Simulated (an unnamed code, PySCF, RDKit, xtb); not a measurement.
# Solving InNH2ClO+, step by step, part 2 of 2

Task: start from the formula InNH2ClO+ (charge +1), draw up candidate structures, narrow them down in stages, and characterise the one that lies lowest at 1000 K.

xtb, the unnamed code and PySCF; isolated molecules. Earlier steps stand in the parts before.

## (10) c436c at CCSD(T)/def2-TZVP

input.yaml

```yaml
basis:
  gaussian: {orbitals: def2-TZVP}
crystal:
  periodic: [false, false, false]
  atoms:
    - symbol: Cl
      position_ang: [-1.989421, 1.709907, -1.922738]
    - symbol: In
      position_ang: [-1.570171, 0.476905, -0.001025]
    - symbol: N
      position_ang: [-0.931891, -1.956660, 2.027034]
    - symbol: O
      position_ang: [-1.122606, -1.562284, 0.854409]
    - symbol: H
      position_ang: [-1.732479, -2.228559, 2.605940]
    - symbol: H
      position_ang: [0.011644, -1.922159, 2.425222]
total_charge: 1
correlation: {method: ccsd_t, frozen_orbitals: {"N": 1, O: 1, In: 4, H: 0, Cl: 5}}
```

The run is started by

```
dft run input.yaml --threads 2 --pin off --max-ram 4350MiB --events-out events.jsonl --progress --plain --runs-dir runs
```

The program printed, shortened:

```text
Warning: RAYON_NUM_THREADS=2 ignored (pool sized by the plan → 2); use --threads N
Functional definition: HF
  name "HF"
[...]
1207 factors; integrals over basis functions are off by at most 1.2e-3 eV
[...]
mean field -21195.85638277 eV, -778.9333549992 hartree, gradient 2.4e-6 eV, S^2 0.000000; 1 other end points of the search recorded, 0 dependent functions left out; unrestricted orbitals would lower it
[...]
unrestricted determinant -21197.39106086 eV, -778.9897533790 hartree, S^2 0.9505
11 core orbitals not correlated: weight in the atoms' cores, before any rotation towards them, 1.000 or more for the frozen orbitals, at most 0.000 for the correlated occupied ones
reference -21195.85638277 eV, -778.9333549992 hartree; 16, 16 occupied and 134, 134 virtual orbitals, 1207 factors
second order -24.91302722 eV of doubles, -0.00000000 eV of singles
cycle   1  -24.11925427 eV  change    7.9e-1 eV  update   1.6e-1
[...]
cycle  12  -25.06007276 eV  change    1.3e-5 eV  update   3.7e-5
perturbative correction -1.27434045 eV, -0.0468311476 hartree
Total energy: -21222.19079597 eV, -779.9011268344 hartree
```

It took 18 s on 2 threads of Intel Xeon 6975P-C (Granite Rapids), shared host; peak memory 1.5 GiB.

For c436c, c863d the log finds that unrestricted Hartree-Fock orbitals lie lower, a sign to watch the closed-shell reference there.

## (11) Free energies and the winner

Energies in kcal/mol from c436ct; G adds the thermal terms to the CCSD(T)/def2-TZVP energy. The columns left of the relaxed level are at the tight-binding geometries.

| label | SMILES | spin | r2SCAN-D4/def2-SVP | PBE0-D3(BJ)/def2-SVP | HF/def2-TZVP | MP2/def2-TZVP | CCSD(T)/def2-TZVP | G | share at equilibrium | T1 |
| --- | --- | --- | --- | --- | --- | --- | --- | --- | --- | --- |
| c436ct | N[O][In+][Cl] | triplet | 0.0 | 0.0 | 0.0 | 0.0 | 0.0 | 0.0 | 90.0 % | 0.020 |
| c436c | N[O][In+][Cl] | singlet | -11.2 | 3.5 | 42.9 | -3.4 | -0.5 | 5.3 | 6.4 % | 0.022 |
| c863d | O[NH][In+][Cl] | singlet | -2.2 | 8.2 | 27.9 | -1.9 | -0.8 | 6.4 | 3.6 % | 0.023 |

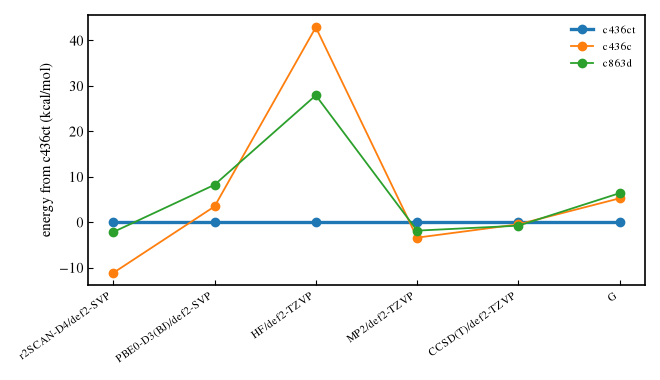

The finalists at each level, measured from c436ct.

Lowest found: c436ct, `N[O][In+][Cl]`, a triplet of point group Cs. Bond lengths: Cl1–In2 2.334 Å, In2–O4 2.280 Å, N3–O4 1.260 Å, N3–H5 1.024 Å, N3–H6 1.025 Å. Angles: Cl1–In2–O4 105.4°, In2–O4–N3 137.4°, O4–N3–H5 121.9°, O4–N3–H6 117.4°, H5–N3–H6 120.7°.

```xyz
6

Cl   -1.4614    1.2649   -1.8174
In   -2.3367    0.5838    0.2367
N    -0.8885   -1.8663    1.9451
O    -0.9700   -1.0963    0.9505
H    -1.5616   -1.8279    2.7164
H    -0.1167   -2.5410    1.9575
```

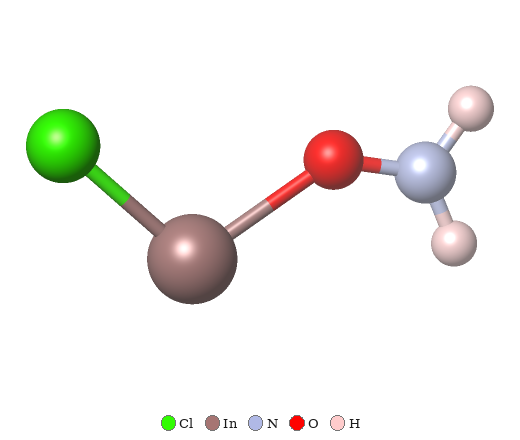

The lowest structure found, seen from a chosen angle (chlorine green, indium brown, nitrogen light blue, oxygen red, hydrogen pink).

## (12) Density, orbitals and dipole (PBE0/def2-TZVPD)

input.yaml

```yaml
crystal:
  periodic: [false, false, false]
  atoms:
    - {symbol: Cl, position_ang: [-1.461422, 1.264933, -1.817396]}
    - {symbol: In, position_ang: [-2.336741, 0.583777, 0.236717]}
    - {symbol: "N", position_ang: [-0.888523, -1.866312, 1.945099]}
    - {symbol: O, position_ang: [-0.969962, -1.096299, 0.950462]}
    - {symbol: H, position_ang: [-1.561624, -1.827943, 2.716431]}
    - {symbol: H, position_ang: [-0.116652, -2.541005, 1.957528]}
basis:
  gaussian:
    orbitals: def2-TZVPD
output: {forces: true, orbitals: {seedname: orbitals}}
magnetization:
  spin_polarized: true
  initial_magnetization: 2
hamiltonian:
  xc: pbe0
total_charge: 1
```

The run is started by

```
dft run input.yaml --threads 2 --pin off --max-ram 4350MiB --events-out events.jsonl --progress --plain --runs-dir runs
```

The program printed, shortened:

```text
Warning: RAYON_NUM_THREADS=2 ignored (pool sized by the plan → 2); use --threads N
[... 2 set-up lines as earlier in the session ...]
[...]
1286 factors; their error is unknown
[...]
mean field -21252.01808326 eV, -780.9972594246 hartree, gradient 7.6e-5 eV, S^2 2.010484; 0 other end points of the search recorded, 0 dependent functions left out
[...]
reference -21252.01812520 eV, -780.9972609657 hartree; 28, 26 occupied and 169, 171 virtual orbitals, 1286 factors
Total energy: -21252.01812520 eV, -780.9972609657 hartree
Atom 0 at    -1.461422     1.264933    -1.817396 Å, force    -0.166916    -0.133084     0.396413 eV/Å
Atom 1 at    -2.336741     0.583777     0.236717 Å, force     0.195621     0.081318    -0.357892 eV/Å
Atom 2 at    -0.888523    -1.866312     1.945099 Å, force     0.037658    -0.382900     0.498409 eV/Å
Atom 3 at    -0.969962    -1.096299     0.950462 Å, force    -0.027960     0.201069    -0.251929 eV/Å
Atom 4 at    -1.561624    -1.827943     2.716431 Å, force     0.202811     0.011607    -0.265286 eV/Å
Atom 5 at    -0.116652    -2.541005     1.957528 Å, force    -0.241214     0.221990    -0.019715 eV/Å
Dipole moment:    -0.033179    -0.909700     1.338127 e Å
```

Wall time 5.4 s (2 threads of Intel Xeon 6975P-C (Granite Rapids), shared host); peak memory 0.66 GiB.

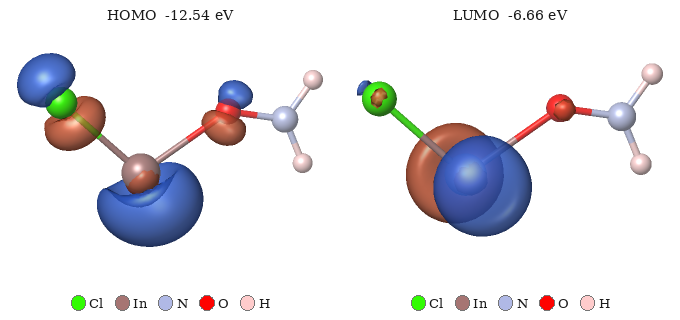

Frontier orbitals of this run (spin up), surfaces at ±0.2 Å^-3/2.

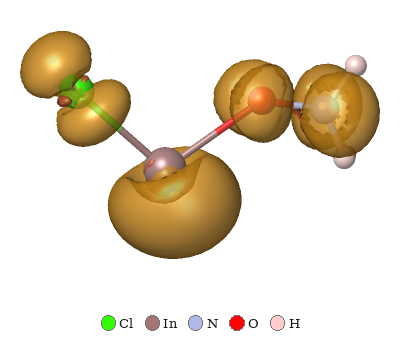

Spin density, surfaces at ±0.03 e/Å³.

## (13) Frequencies after a tight-binding relaxation (GFN2-xTB)

start.xyz

```xyz
6
c436ct
Cl    -1.461422     1.264933    -1.817396
In    -2.336741     0.583777     0.236717
N     -0.888523    -1.866312     1.945099
O     -0.969962    -1.096299     0.950462
H     -1.561624    -1.827943     2.716431
H     -0.116652    -2.541005     1.957528
```

The run is started by

```
xtb start.xyz --gfn 2 --ohess tight --chrg 1 --uhf 2
```

The program printed, shortened:

```text
* xtb version 6.7.1
[...]
          :  # basis functions                  30          :
[...]
          :  # electrons                        22          :
[...]
          :  Hamiltonian                  GFN2-xTB          :
[...]
          :  net charge                          1          :
          :  unpaired electrons                  2          :
[...]
   *** convergence criteria satisfied after 13 iterations ***
[...]
   *** GEOMETRY OPTIMIZATION CONVERGED AFTER 17 ITERATIONS ***
[...]
   *** convergence criteria satisfied after 3 iterations ***
[...]
         ::                     SUMMARY                     ::
         :::::::::::::::::::::::::::::::::::::::::::::::::::::
         :: total energy             -13.295882119388 Eh    ::
         :: gradient norm              0.000087109284 Eh/a0 ::
         :: HOMO-LUMO gap              5.544580972561 eV    ::
         ::.................................................::
         :: SCC energy               -13.340864303394 Eh    ::
         :: -> isotropic ES            0.101397130823 Eh    ::
         :: -> anisotropic ES         -0.006956069667 Eh    ::
         :: -> anisotropic XC          0.002902937014 Eh    ::
         :: -> dispersion             -0.002502689170 Eh    ::
         :: repulsion energy           0.044982184006 Eh    ::
         :: add. restraining           0.000000000000 Eh    ::
         :: total charge               1.000000000004 e     ::
         :::::::::::::::::::::::::::::::::::::::::::::::::::::
[...]
        12        1.0000           -0.5521248             -15.0241 (HOMO)
        13                         -0.3483652              -9.4795 (LUMO)
[...]
     #   Z          covCN         q      C6AA      α(0)
     1  17 Cl       0.775     0.112    95.749    14.968
     2  49 In       1.200     0.548   469.639    55.598
     3   7 N        2.641     0.056    20.273     6.687
     4   8 O        1.348    -0.206    17.789     5.675
     5   1 H        0.860     0.242     0.913     1.497
     6   1 H        0.860     0.248     0.893     1.480
[...]
          | TOTAL ENERGY              -13.295882119390 Eh   |
          | TOTAL ENTHALPY            -13.261333527322 Eh   |
          | TOTAL FREE ENERGY         -13.303072315676 Eh   |
          | GRADIENT NORM               0.000087029337 Eh/α |
[...]
```

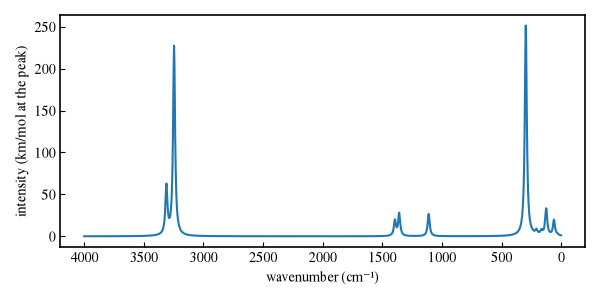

Harmonic infrared spectrum, unscaled, lines broadened by 10 cm⁻¹.

## (14) Electronic excitations (TD-CAM-B3LYP/def2-SVPD)

mol.xyz

```xyz
6

Cl    -1.461422     1.264933    -1.817396
In    -2.336741     0.583777     0.236717
N     -0.888523    -1.866312     1.945099
O     -0.969962    -1.096299     0.950462
H     -1.561624    -1.827943     2.716431
H     -0.116652    -2.541005     1.957528
```

run.py

```python
from pyscf import gto, dft, tdscf

mol = gto.M(
    atom='mol.xyz',
    ecp={'In': 'def2-svp'},
    verbose=3,
    max_memory=3100,
    charge=1,
    spin=2,
    basis='def2-svpd',
)

mf = dft.UKS(mol)
mf.xc = 'cam-b3lyp'
mf = mf.density_fit(auxbasis='def2-universal-jkfit')
mf.grids.level = 2
mf.max_cycle = 100
mf.kernel()
if not mf.converged:
    mf = mf.newton().run(mf.mo_coeff, mf.mo_occ)

etot = mf.e_tot
print(f'total energy: {etot:.8f} hartree')

td = tdscf.TDA(mf)
td.nstates = 5
td.kernel()
td.analyze()
roots = td.e * 27.211386
osc = td.oscillator_strength()
print('state   eV      nm      f')
for i, (w, f) in enumerate(zip(roots, osc), 1):
    print('%3d %9.4f %8.1f %9.5f' % (i, w, 1239.842 / w, f))
```

The run is started by

```
OMP_NUM_THREADS=2 python run.py
```

The program printed:

```text
WARN: HOMO -0.521106514071527 >= LUMO -0.632520021078783

WARN: HOMO -0.265405221981536 >= LUMO -0.29352160273978

WARN: HOMO -0.390556095355024 >= LUMO -0.452983954226167

converged SCF energy = -780.923967192196  <S^2> = 2.0117121  2S+1 = 3.0077979
total energy: -780.92396719 hartree
Excitation energies (eV)
[2.05423134 2.0773169  3.53398568 3.80438844 4.50918466]

** Excitation energies and oscillator strengths **
state   eV      nm      f
  1    2.0542    603.6   0.00236
  2    2.0773    596.8   0.00111
  3    3.5340    350.8   0.00034
  4    3.8044    325.9   0.10049
  5    4.5092    275.0   0.06781
```

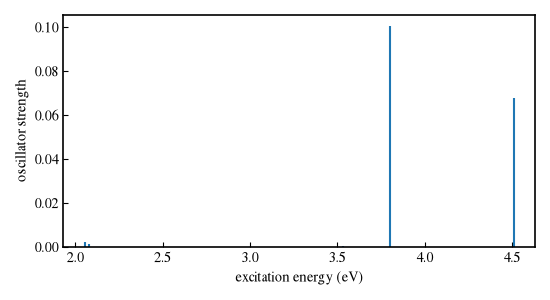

Vertical excitations as sticks.

The roots found:

| excited state | energy (eV) | strength |
| --- | --- | --- |
| 1 | 2.054 | 0.0024 |
| 2 | 2.077 | 0.0011 |
| 3 | 3.534 | 0.0003 |
| 4 | 3.804 | 0.1005 |
| 5 | 4.509 | 0.0678 |

## (15) One electron fewer at the same geometry (PBE0/def2-TZVPD)

input.yaml

```yaml
crystal:
  periodic: [false, false, false]
  atoms:
    - symbol: Cl
      position_ang: [-1.461422, 1.264933, -1.817396]
    - symbol: In
      position_ang: [-2.336741, 0.583777, 0.236717]
    - symbol: N
      position_ang: [-0.888523, -1.866312, 1.945099]
    - symbol: O
      position_ang: [-0.969962, -1.096299, 0.950462]
    - symbol: H
      position_ang: [-1.561624, -1.827943, 2.716431]
    - symbol: H
      position_ang: [-0.116652, -2.541005, 1.957528]
basis:
  gaussian:
    orbitals: def2-TZVPD
total_charge: 2
magnetization:
  spin_polarized: true
  initial_magnetization: 1
hamiltonian:
  xc: {name: PBE0}
```

The run is started by

```
dft run input.yaml --threads 2 --pin off --max-ram 4350MiB --events-out events.jsonl --progress --plain --runs-dir runs
```

The program printed, shortened:

```text
Warning: RAYON_NUM_THREADS=2 ignored (pool sized by the plan → 2); use --threads N
[... 2 set-up lines as earlier in the session ...]
[...]
1286 factors; their error is unknown
[...]
mean field -21237.40627420 eV, -780.4602853458 hartree, gradient 5.5e-6 eV, S^2 0.766121; 15 other end points of the search recorded, 0 dependent functions left out
reference -21237.40630783 eV, -780.4602865817 hartree; 27, 26 occupied and 170, 171 virtual orbitals, 1286 factors
Total energy: -21237.40630783 eV, -780.4602865817 hartree
```

It took 34 s on 2 threads of Intel Xeon 6975P-C (Granite Rapids), shared host; peak memory 0.93 GiB.

Difference from the parent: 14.61 eV. Only this spin of the product was run; a higher spin can lie lower.

## (16) One electron more at the same geometry (PBE0/def2-TZVPD)

input.yaml

```yaml
crystal:
  periodic: [false, false, false]
  atoms:
    - {symbol: Cl, position_ang: [-1.461422, 1.264933, -1.817396]}
    - {symbol: In, position_ang: [-2.336741, 0.583777, 0.236717]}
    - {symbol: "N", position_ang: [-0.888523, -1.866312, 1.945099]}
    - {symbol: O, position_ang: [-0.969962, -1.096299, 0.950462]}
    - {symbol: H, position_ang: [-1.561624, -1.827943, 2.716431]}
    - {symbol: H, position_ang: [-0.116652, -2.541005, 1.957528]}
basis:
  gaussian: {orbitals: def2-TZVPD}
scf: {lower_state_search: off}
magnetization: {spin_polarized: true, initial_magnetization: 1}
hamiltonian: {xc: {name: PBE0}}
```

The run is started by

```
dft run input.yaml --threads 2 --pin off --max-ram 4350MiB --events-out events.jsonl --progress --plain --runs-dir runs
```

The program printed, shortened:

```text
Warning: RAYON_NUM_THREADS=2 ignored (pool sized by the plan → 2); use --threads N
[... 2 set-up lines as earlier in the session ...]
[...]
1286 factors; their error is unknown
[...]
mean field -21259.76583480 eV, -781.2819840421 hartree, gradient 4.3e-6 eV, S^2 0.755259; 0 other end points of the search recorded, 0 dependent functions left out
reference -21259.76588040 eV, -781.2819857177 hartree; 28, 27 occupied and 169, 170 virtual orbitals, 1286 factors
Total energy: -21259.76588040 eV, -781.2819857177 hartree
Checks for a lower state left out: stability, starts, cluster_reference, orbital_swaps, neighbouring_geometries, increment
```

It took 3.6 s on 2 threads of Intel Xeon 6975P-C (Granite Rapids), shared host; peak memory 0.6 GiB.

Parent less the species with the added electron: 7.75 eV.

## (17) The singlet at the same geometry (PBE0/def2-TZVPD)

input.yaml

```yaml
crystal:
  periodic: [false, false, false]
  atoms:
    - symbol: Cl
      position_ang: [-1.461422, 1.264933, -1.817396]
    - symbol: In
      position_ang: [-2.336741, 0.583777, 0.236717]
    - symbol: N
      position_ang: [-0.888523, -1.866312, 1.945099]
    - symbol: O
      position_ang: [-0.969962, -1.096299, 0.950462]
    - symbol: H
      position_ang: [-1.561624, -1.827943, 2.716431]
    - symbol: H
      position_ang: [-0.116652, -2.541005, 1.957528]
basis:
  gaussian:
    orbitals: def2-TZVPD
total_charge: 1
hamiltonian:
  xc: pbe0
```

The run is started by

```
dft run input.yaml --threads 2 --pin off --max-ram 4350MiB --events-out events.jsonl --progress --plain --runs-dir runs
```

The program printed:

```text
Warning: RAYON_NUM_THREADS=2 ignored (pool sized by the plan → 2); use --threads N
[... 2 set-up lines as earlier in the session ...]
  parameter a = 0.25
  parameter kappa = 0.804
  parameter beta = 0.06672455060314922
  exchange = (1 - a)*pbe_x(kappa = kappa, mu = beta*pi^2/3) + a*exact_x
  correlation = pbe_c(beta = beta)
1286 factors; their error is unknown
mean field evaluation 1: about -21226.7518 eV, gradient 9.9e1 eV
mean field evaluation 2: about -20903.2161 eV, gradient 2.8e2 eV
mean field evaluation 4: about -21237.0437 eV, gradient 6.8e1 eV
mean field evaluation 8: about -21244.4815 eV, gradient 3.6e1 eV
mean field evaluation 16: about -21250.4059 eV, gradient 8.0e0 eV
mean field -21250.69576695 eV, -780.9486651966 hartree, gradient 1.4e-5 eV, S^2 0.000000; 0 other end points of the search recorded, 0 dependent functions left out
reference -21250.69580937 eV, -780.9486667554 hartree; 27, 27 occupied and 170, 170 virtual orbitals, 1286 factors
Total energy: -21250.69580937 eV, -780.9486667554 hartree
```

Wall time 2.8 s (2 threads of Intel Xeon 6975P-C (Granite Rapids), shared host).

It lies 1.32 eV above the triplet.

## (18) Stability of the SCF solution (PBE0/def2-SVP)

start.xyz, as its differences from that of step 13:

```diff
@@ -1,3 +1,3 @@
 6
-c436ct
+
 Cl    -1.461422     1.264933    -1.817396
```

calc.py

```python
from pyscf import gto, dft

molecule = gto.Mole()
molecule.atom = 'start.xyz'
molecule.ecp = {'In': 'def2-svp'}
molecule.max_memory = 3100
molecule.spin = 2
molecule.basis = 'def2-svp'
molecule.charge = 1
molecule.verbose = 3
molecule.build()

mf = dft.UKS(molecule, xc='pbe0')
mf = mf.density_fit(auxbasis='def2-universal-jkfit')
mf.max_cycle = 100
mf.grids.level = 3
mf.kernel()
if not mf.converged:
    mf = mf.newton().run(mf.mo_coeff, mf.mo_occ)

e_final = mf.e_tot
print('Final energy', e_final)
mo_i, mo_e, stable_i, stable_e = mf.stability(internal=True, external=True, return_status=True)
print('stable: internal', stable_i, 'external', stable_e)
```

The run is started by

```
OMP_NUM_THREADS=2 python calc.py
```

The program printed:

```text
WARN: HOMO -0.548922617461375 >= LUMO -0.628064154144127

WARN: HOMO -0.355059469993204 >= LUMO -0.405655665925886

WARN: HOMO -0.281446496292423 >= LUMO -0.350532620534167

converged SCF energy = -780.678902711038  <S^2> = 2.0088538  2S+1 = 3.0058967
Final energy -780.6789027110384
<class 'pyscf.df.df_jk.DFUKS'> wavefunction is stable in the internal stability analysis
<class 'pyscf.df.df_jk.DFUKS'> wavefunction is stable in the real -> complex stability analysis
<class 'pyscf.df.df_jk.DFUKS'> wavefunction has an UHF/UKS -> GHF/GKS instability
stable: internal True external False
```

The stability test raises a flag; for an open shell a flag towards a general spinor solution can be the free rotation of the spin.

## (19) Outcome

This closing draws on all 2 parts.

| quantity | value |
| --- | --- |
| lowest structure found | N[O][In+][Cl], triplet, Cs |
| next finalist | N[O][In+][Cl], singlet, 5.3 kcal/mol higher in G |
| share at equilibrium, among the finalists | 90.0 % |
| funnel | 31 starts, 22 minima at GFN2-xTB, 9 screening runs, 6 relaxed, 3 ranked |
| harmonic wavenumbers, lowest and highest (PBE0-D3(BJ)/def2-SVP) | 46 and 3600 cm⁻¹ |
| rotational constants, same geometry | 0.2065, 0.05082, 0.04079 cm⁻¹ |
| HOMO energy (highest over α and β) (PBE0/def2-TZVPD) | -12.54 eV |
| LUMO energy (lowest over α and β) (PBE0/def2-TZVPD) | -9.71 eV |
| lowest excitation (TD-CAM-B3LYP/def2-SVPD) | 2.05 eV (f = 0.002) |
| strongest of the states computed, same level | 3.80 eV (f = 0.100) |
| vertical ionisation energy (to the doublet ion of charge +2) | 14.61 eV |
| vertical recombination energy (electron added) | 7.75 eV |
| vertical singlet less triplet | +1.32 eV |

**Reading.** The search ends on `N[O][In+][Cl]`. Among the finalists first place is clear (5.3 kcal/mol); structures outside the list aren't covered. The thermal terms turn the order: in electronic energy alone `O[NH][In+][Cl]` is lowest. PBE0-D3(BJ)/def2-SVP and HF/def2-TZVP already put its bonding pattern lowest among the structures in one piece; r2SCAN-D4/def2-SVP and MP2/def2-TZVP favour the singlet N[O][In+][Cl]. A large T1 diagnostic among the finalists warns that one reference determinant may not suffice. It concerns: the finalist N[O][In+][Cl] (singlet); the finalist O[NH][In+][Cl] (singlet). The closed-shell singlet of the same pattern is poorly described by one determinant, so the gap to it is too large. Spin-orbit coupling, which matters for elements this heavy, is left out. A candidate that fell apart on refinement lay below the next finalist; fragments are not ranked, and their entropy would favour them further. The stability test raises a flag; for an open shell a flag towards a general spinor solution can be the free rotation of the spin. Lowest found is not proven lowest: the search is finite, and each finalist counts with one conformer. Patterns outside the rules of the enumeration were met only by chance.
